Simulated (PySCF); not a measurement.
## Run report: C4H10ClSi, EPR calculation

C4H10ClSi, multiplicity 2, computed with UKS B3LYP, pcH-1 on C Cl H Si, non-relativistic, mean-field spin-orbit, GIAO (PySCF 2.14.0).

It belongs to a series of runs on one base structure; here: H removed from Si.

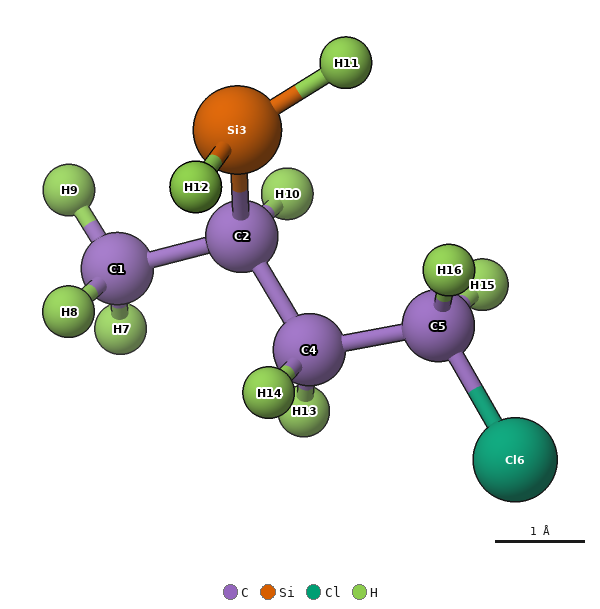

Fig. 1: The structure as given in the input (ball-and-stick view, seen at a tilt; atoms are numbered from 1 in the order of the input). Bond lengths as drawn: C–C 1.52 to 1.53 Å, C–Cl 1.79 Å, C–H 1.09 to 1.10 Å, C–Si 1.91 Å and H–Si 1.46 Å.

The input:
```
{"job": {"kind": "epr", "basis": "pcH-1"}, "charge": 0, "multiplicity": 2}
C      1.747317     0.025224    -1.029336
C      0.439316    -0.442333    -0.390852
Si     0.762016    -1.386118     1.235342
C     -0.475734     0.769428    -0.170439
C     -1.859759     0.359289     0.294723
Cl    -2.911530     1.788615     0.488327
H      1.555932     0.554998    -1.962072
H      2.280838     0.699896    -0.362502
H      2.395102    -0.821457    -1.245487
H     -0.060369    -1.112025    -1.100423
H     -0.331002    -2.264044     1.636259
H      1.222057    -0.503197     2.300324
H     -0.569564     1.328328    -1.106662
H     -0.028218     1.439581     0.567534
H     -2.346213    -0.292428    -0.431929
H     -1.827787    -0.134812     1.265781
```

The first line tells a small driver script what to run in PySCF; the rest is the geometry in Å.

Machine: 1 CPU thread, shared host.

Launch command:
```bash
OMP_NUM_THREADS=1 python <driver script> task.json out
```

Output:
```
UKS, coarse grid
  cycle   1  E = -908.07250036  |g| = 3.18e-01
  cycle   2  E = -908.05297115  |g| = 3.60e-01
  cycle   3  E = -908.11795493  |g| = 5.70e-02
  cycle   4  E = -908.11936659  |g| = 2.42e-02
  cycle   5  E = -908.11962470  |g| = 4.77e-03
  cycle   6  E = -908.11963403  |g| = 1.98e-03
  cycle   7  E = -908.11963750  |g| = 4.95e-04
UKS, final grid
  cycle   1  E = -908.11953833  |g| = 6.46e-04
  cycle   2  E = -908.11953806  |g| = 9.81e-04
  cycle   3  E = -908.11953855  |g| = 5.30e-05
  cycle   4  E = -908.11953856  |g| = 1.71e-05
E = -908.11953856 Eh   <S^2> = 0.7516 (exact 0.7500)
g shifts (ppm)      1          2          3
  rmc          -130       -130       -130
  gc             10         58         65
  oz_so          -1       1855       2502
  total        -121       1784       2437
hyperfine (MHz)  atom isotope    a_iso     a_fc   dipolar eigenvalues
    0   13C      12.28      12.28     -1.07     -0.89      1.96
    1   13C      12.38      12.36     -2.96     -2.62      5.58
    2  29Si    -410.90    -411.93   -179.05     89.38     89.67
    3   13C      24.03      24.04     -2.39     -2.28      4.67
    4   13C       9.71       9.70     -1.13     -0.33      1.45
    5  35Cl      -0.05      -0.05     -0.69     -0.44      1.13
    6    1H      -0.22      -0.22     -1.44     -1.06      2.50
    7    1H      -0.56      -0.56     -2.25     -1.92      4.17
    8    1H       0.05       0.05     -3.58     -1.82      5.40
    9    1H      -1.50      -1.51     -3.61     -2.15      5.76
   10    1H      23.00      22.97    -10.60      1.62      8.97
   11    1H      21.75      21.72    -10.54      1.69      8.85
   12    1H      14.40      14.40     -1.90     -0.70      2.60
   13    1H       0.38       0.37     -2.69     -0.98      3.67
   14    1H      -0.12      -0.12     -1.20     -1.01      2.21
   15    1H      -0.16      -0.16     -3.59     -1.22      4.81
```

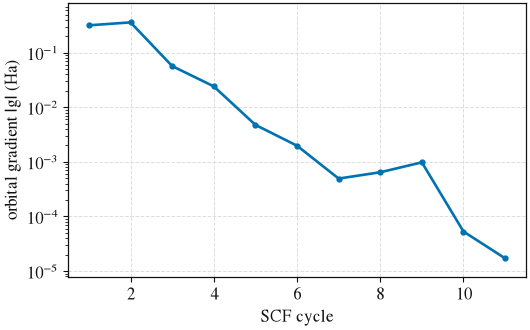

Fig. 2: Convergence of the self-consistent field: orbital gradient |g| against the SCF cycle. All cycles printed in the log are drawn one after another.

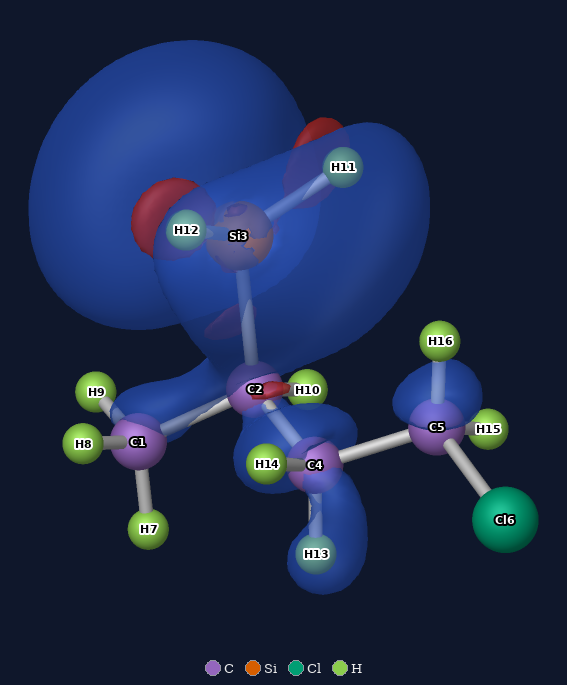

Fig. 3: Isosurfaces of the spin density (α minus β) at +0.004 (blue) and −0.004 e/Å³ (red), seen at a tilt. The unpaired spin (1 electron) lies mostly on Si3 (about 0.8), in electrons by Hirshfeld's partition.

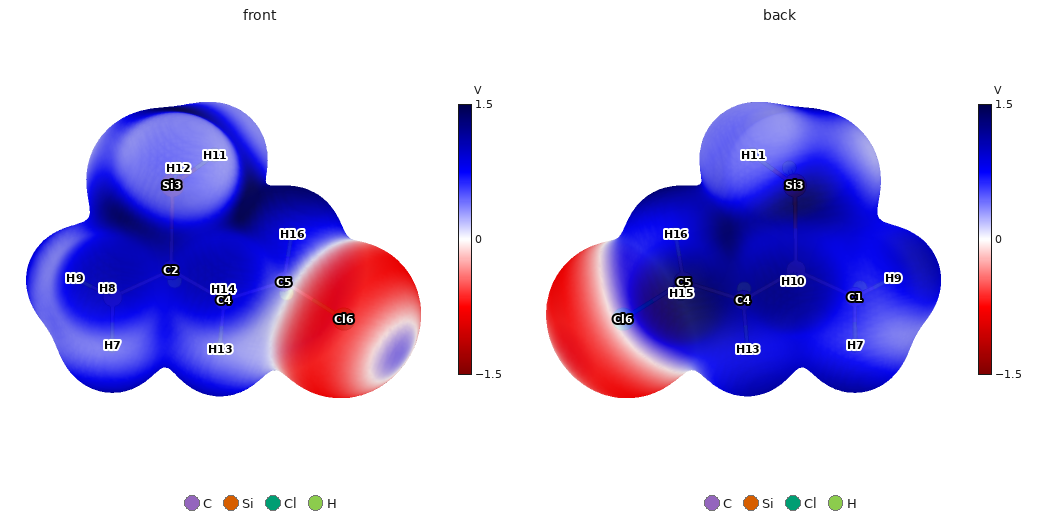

Fig. 4: The electrostatic potential painted on the density surface at 0.004 e/bohr³, seen face on and from behind; the colour scale runs from red (negative) to blue (positive).

Key numbers:

| quantity | value |
| --- | --- |
| outcome | converged |
| total energy | −908.119539 hartree |
| ⟨S²⟩ | 0.752 |
| isotropic g | 2.0037 |
| wall time | 76 s |
| peak memory | 1.1 GiB |

Hardware used: one thread of Arm Neoverse V2. The machine was shared with other jobs.
